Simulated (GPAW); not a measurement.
# Run report: C2H5Si, convergence calculation

System: C2H5Si, multiplicity 2, SMILES C=C[SiH2].
Method: optPBE-vdW/dzp, UKS, scalar-relativistic datasets (GPAW 26.7.0).

The geometry comes from this level: PBE0-D4/def2-TZVP.

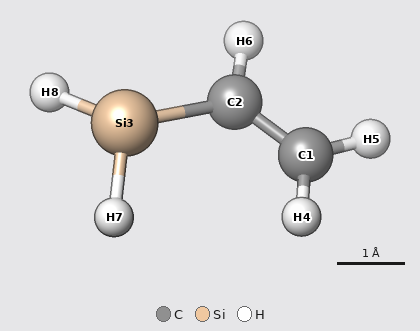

Figure 1. The structure as given in the input (ball-and-stick view, seen at a tilt; atoms are numbered from 1 in the order of the input). Bond lengths as drawn: C–C 1.34 Å, C–H 1.09 Å, C–Si 1.84 Å and H–Si 1.49 Å.

## Input file (gs_conv.py)
```python
import numpy as np
from ase.io import read
from ase.units import Debye
from gpaw import GPAW

# Atomic positions
atoms = read('gs.sdf')
atoms.set_initial_magnetic_moments([1 / len(atoms)] * len(atoms))

energies, dipoles, levels = [], [], []
for vacuum in [1.5, 2.0, 3.0, 4.0, 5.0, 6.0]:
    atoms.center(vacuum=vacuum)
    gpaw_calc = GPAW(mode='lcao',
                     occupations={'name': 'fermi-dirac', 'width': 0.0, 'fixmagmom': True},
                     poissonsolver={'name': 'MomentCorrectionPoissonSolver', 'poissonsolver': 'fast', 'moment_corrections': 4},
                     xc={'name': 'optPBE-vdW', 'backend': 'libvdwxc'},
                     symmetry='off',
                     maxiter=150,
                     h=0.18,
                     basis='dzp',
                     txt=f'vacuum_{vacuum}.txt')
    atoms.calc = gpaw_calc
    energies.append(atoms.get_potential_energy())
    dipoles.append(np.linalg.norm(atoms.get_dipole_moment()) / Debye)
    levels.append(gpaw_calc.get_homo_lumo())
    print(f'vacuum = {vacuum}: E = {energies[-1]:.4f} eV, dipole = {dipoles[-1]:.3f} D, HOMO = {levels[-1][0]:.3f} eV, {gpaw_calc.get_number_of_iterations()} iterations')
    settled = len(levels) > 1 and abs(levels[-1][0] - levels[-2][0]) < 0.05
    if settled:
        print(f'HOMO settled to 0.05 eV at vacuum = {vacuum}')
        break
else:
    print('Not settled within the values tried')
```

## File gs.sdf
```

     RDKit          3D

  8  7  0  0  0  0  0  0  0  0999 V2000
   -0.4086    0.9302   -0.8779 C   0  0  0  0  0  3  0  0  0  0  0  0
   -0.3577    0.3489    0.3266 C   0  0  0  0  0  3  0  0  0  0  0  0
    0.8864   -0.9135    0.8076 Si  0  0  0  0  0  3  0  0  0  0  0  0
    0.2662    0.6449   -1.6799 H   0  0  0  0  0  0  0  0  0  0  0  0
   -1.1290    1.7084   -1.1117 H   0  0  0  0  0  0  0  0  0  0  0  0
   -1.0567    0.6892    1.0892 H   0  0  0  0  0  0  0  0  0  0  0  0
    1.5315   -1.5441   -0.3751 H   0  0  0  0  0  0  0  0  0  0  0  0
    0.3600   -1.9212    1.7654 H   0  0  0  0  0  0  0  0  0  0  0  0
  2  1  1  0
  3  2  1  0
  4  1  1  0
  5  1  1  0
  6  2  1  0
  7  3  1  0
  8  3  1  0
M  RAD  3   1   2   2   2   3   2
M  END
$$$$
```

Command:
```bash
python3 gs_conv.py
```

## Output
```
vacuum = 1.5: E = -52.0065 eV, dipole = 0.287 D, HOMO = -4.522 eV, 12 iterations
vacuum = 2.0: E = -52.0950 eV, dipole = 0.506 D, HOMO = -4.699 eV, 12 iterations
vacuum = 3.0: E = -52.0799 eV, dipole = 0.570 D, HOMO = -4.720 eV, 12 iterations
HOMO settled to 0.05 eV at vacuum = 3.0
```

## Key numbers

```tsv
quantity	value
outcome	converged
hardware	1 thread of Intel Xeon @ 2.50GHz (Skylake/Cascade Lake), 189 GiB of memory available, shared host
wall time	2.9 min
peak memory	1.2 GiB
```
